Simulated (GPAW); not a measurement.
# Nb chain with an H atom on top of one atom: one junction, four ways to compute it

The conductance of a Nb chain with an H atom on top of one atom at zero bias, for electrons of each energy, on one geometry (GPAW), by PBE and DZP basis; PBE and SZP basis; PBE and SZ basis; revPBE and DZP basis. SZ, SZP and DZP are atomic-orbital bases of growing size. The atoms stand where they were built, without relaxation. Both spins are treated alike.

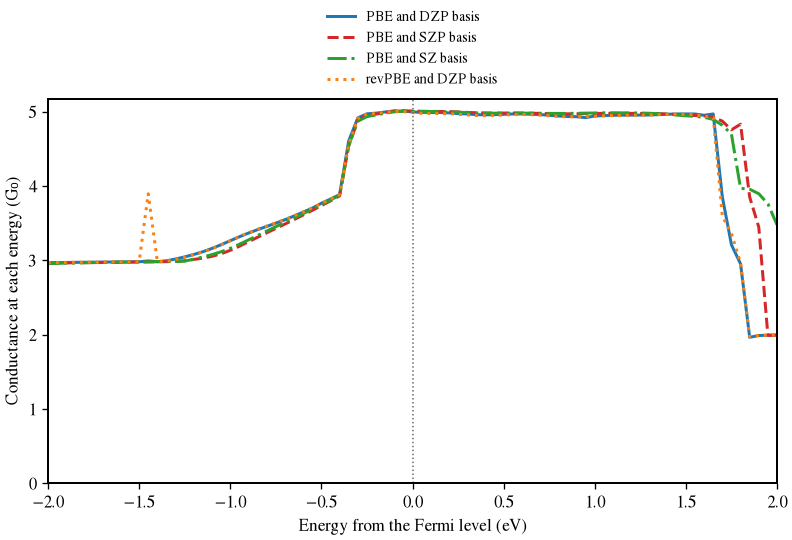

```
                 run  conductance at the Fermi level (G₀ = 2e²/h)
   PBE and DZP basis                                         5.00
   PBE and SZP basis                                         5.01
    PBE and SZ basis                                         5.00
revPBE and DZP basis                                         4.99
```

At the Fermi level the conductances lie within 1 % of each other. The largest difference from the first one anywhere in the window is 2.0 G₀. Peaks and dips narrower than the step between energies can be missed or misdrawn.

Wall times in the study that this comes from, which may hold more runs than are used here (GPAW, transmission, Nb15H, 16 atoms, k-mesh 1×1×2, transverse mesh 1×1), all on 1 thread of Arm Neoverse V2, shared host:

| level | basis | wall time |
| --- | --- | --- |
| PBE, LCAO | dzp | 3.4 min |
| PBE, LCAO | szp(dzp) | 2.2 min |
| PBE, LCAO | sz(dzp) | 99 s |
| revPBE, LCAO | dzp | 3.4 min |
